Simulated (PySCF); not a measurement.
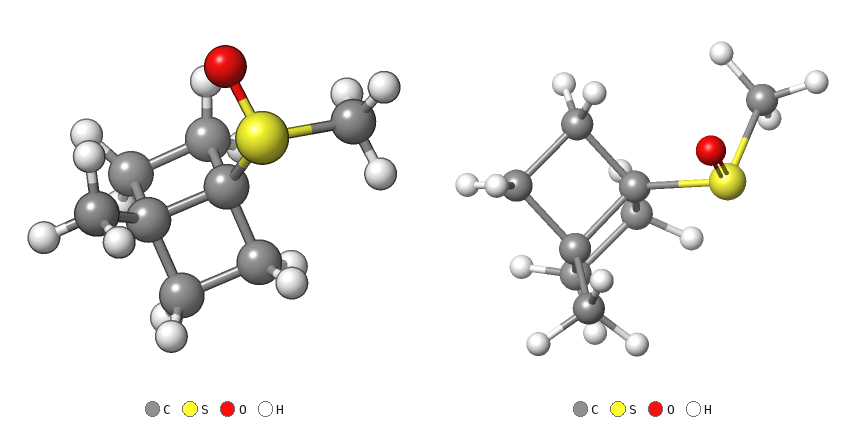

The same structure drawn twice, from different directions.

Computed geometry: GFN2-xTB optimisation. No frequency run is at hand to confirm it as a minimum.

> What is the molecular formula?

C₈H₁₄OS, 24 atoms: 8 carbon, 14 hydrogen, 1 oxygen and 1 sulfur.

> Describe its rings.

Independent rings (smallest set): 2 of 4 members.

> Which point group does it belong to?

C1.

The parts below concern this one geometry. Atoms keep their numbers from picture to picture.

### Electronic properties

No frequency run is at hand to confirm it as a minimum. Level of theory: PBE0/pcSseg-1, gas phase (PySCF 2.14.0).

What does the calculation give?

- dipole moment: 3.58 D
- HOMO energy (Kohn–Sham orbital): −6.49 eV
- LUMO energy (Kohn–Sham orbital): 0.84 eV
- HOMO–LUMO gap: 7.33 eV

### Charges

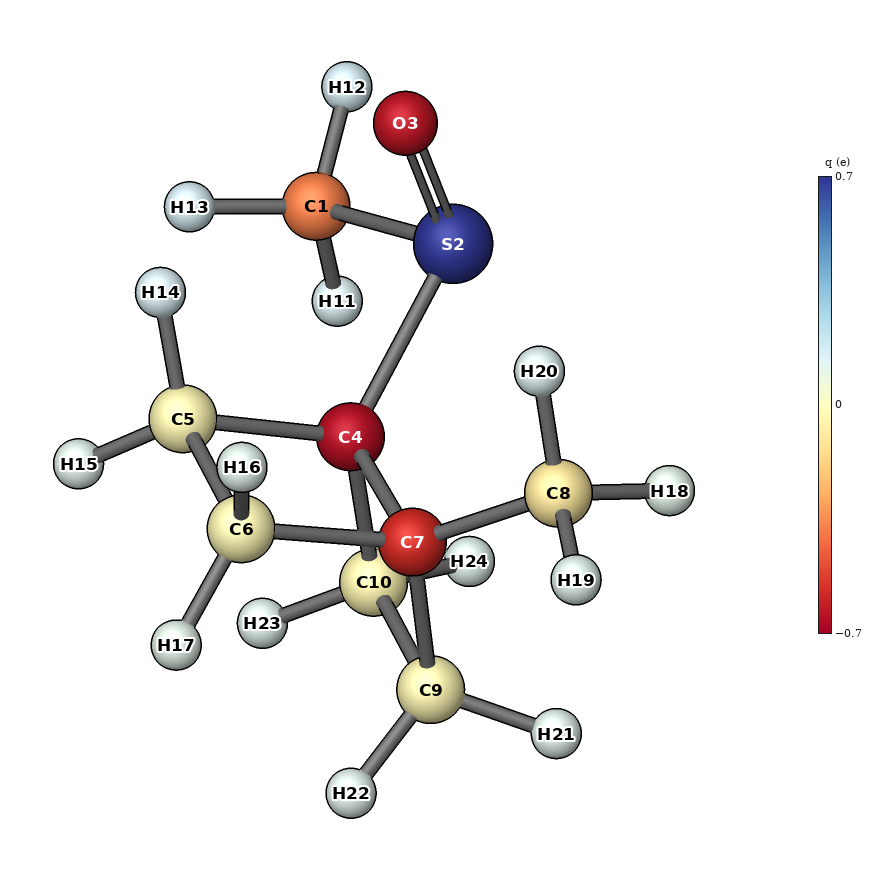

Atoms are coloured by their Mulliken charges. No frequency run is at hand to confirm it as a minimum. Properties computed with PBE0/pcSseg-1, gas phase (PySCF 2.14.0).

> Which atom carries the highest charge (most positive or least negative)?

S2 (0.69 e).

> And the lowest?

C4 (−0.64 e).

List the Mulliken charges.

| atom | value (e) |
| --- | --- |
| C1 | −0.37 |
| S2 | 0.69 |
| O3 | −0.62 |
| C4 | −0.64 |
| C5 | −0.03 |
| C6 | −0.03 |
| C7 | −0.56 |
| C8 | −0.09 |
| C9 | −0.03 |
| C10 | −0.04 |
| H11 | 0.14 |
| H12 | 0.15 |
| H13 | 0.15 |
| H14 | 0.14 |
| H15 | 0.11 |
| H16 | 0.11 |
| H17 | 0.11 |
| H18 | 0.11 |
| H19 | 0.12 |
| H20 | 0.13 |
| H21 | 0.11 |
| H22 | 0.11 |
| H23 | 0.12 |
| H24 | 0.12 |

### Ring current

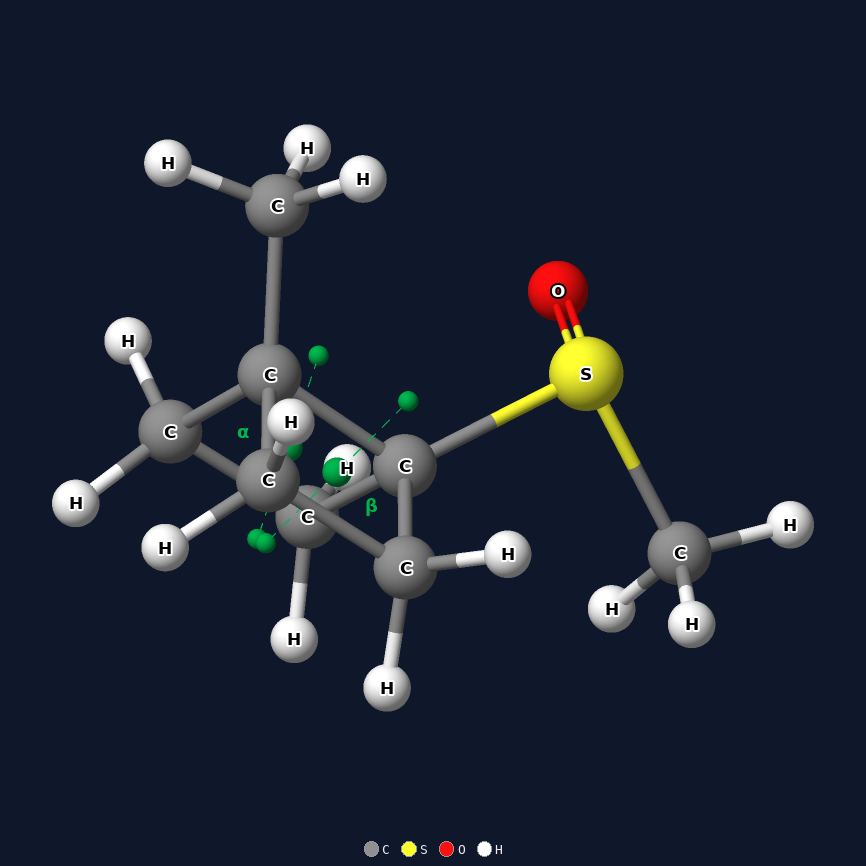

The small points mark where nucleus-independent chemical shifts (NICS) were computed: at the centre of each lettered ring and 1 Å above and below it. No frequency run is at hand to confirm it as a minimum. Method: GIAO PBE0/pcSseg-1 NMR shielding, non-relativistic, gas phase (PySCF 2.14.0).

Give NICS(0), NICS(1) and the out-of-plane component NICS(1)zz for each ring (means of the two sides).

```csv
ring,members,NICS(0),NICS(1),NICS(1)zz
α,C4,−1.2,0.3,4.9
β,C4,−0.7,0.6,4.8
```

Values in ppm.

Mulliken values depend strongly on the basis set and can even reverse the polarity of a bond.

Timing: the PBE0/pcSseg-1 NMR shielding run behind this (24 atoms in its input) took 65 s of wall time on one thread (processor not recorded).
